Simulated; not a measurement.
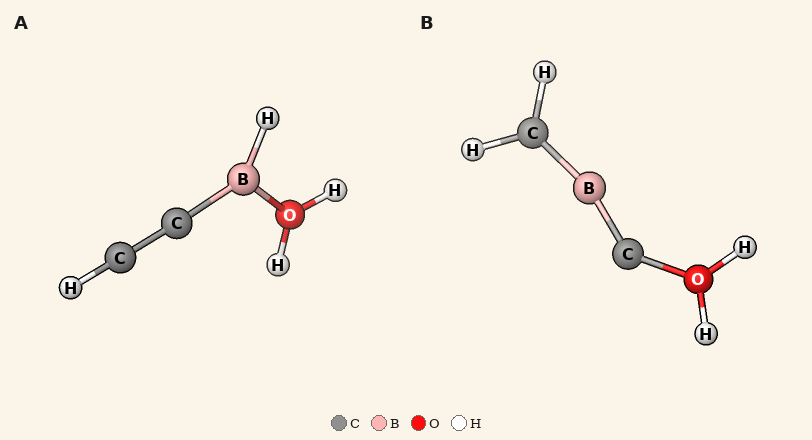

2 stationary structures of one formula. State: charge +1, singlet. Geometries: PBE-D4/def2-SVP. Electronic energies: PBE-D4/def2-SVP, without zero-point energy. No frequency run is at hand to confirm each as a minimum. Each is one conformer, not always the lowest.

Question: Rank them by energy, lowest first.

Answer: A is lowest (Cs); B lies 354.5 kJ/mol above it (Cs).

Run times: of two timed runs behind this (inputs of 8 atoms), the shorter took 22 s of wall time and the longer 41 s, on 2 threads of Arm Neoverse V1. The hosts were shared, and the program was a development build.
